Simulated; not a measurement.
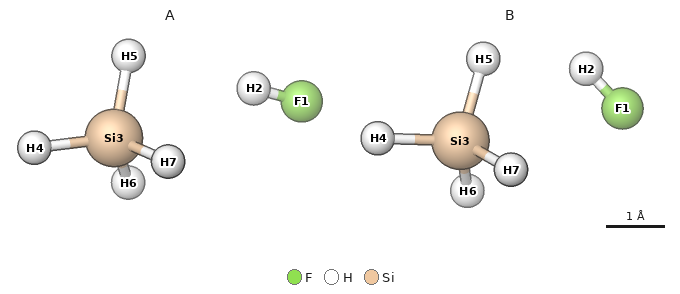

Two geometries of SiH5F (coarse preliminary run), drawn at one scale. One is the start of a relaxation, the other its converged end. The picture is a ball-and-stick view, seen at a tilt.

These are results of RKS PBE-D4/def2-SVP, not measurements. (force threshold 0.03 eV/Å; at most 250 steps)

Q: Which one is relaxed?

A: Structure B is the relaxed one. The atom that moves furthest after the best rigid fit is F1 (0.41 Å). Largest moves by element: F 0.41 Å, H 0.37 Å, Si 0.13 Å. Near-neighbour distances that change, for instance: Si3–H4 1.456 → 1.503 Å, Si3–H5 1.472 → 1.512 Å. Bond angles that change, for instance: H4–Si3–H5 109.7° → 107.1°. Over 11 geometry steps the energy falls by 4.38 kcal/mol. Largest force component: 0.83 eV/Å at the start, 0.012 eV/Å at the end. The forces were under the threshold at step 9 (counted from 0), but the run went on from there.

Limits of the set-up: the start holds two separate molecules, 2.3 Å apart at their closest, whose relative position is a soft coordinate.

Time and hardware: the run behind this (7 atoms in its input) took 6 s of wall time on 2 threads of Arm Neoverse V2. The command was `dft run in.yaml --threads 2 --pin off --events-out ev --progress --plain --max-ram 5222MiB`. The host was shared, and the program was a development build.
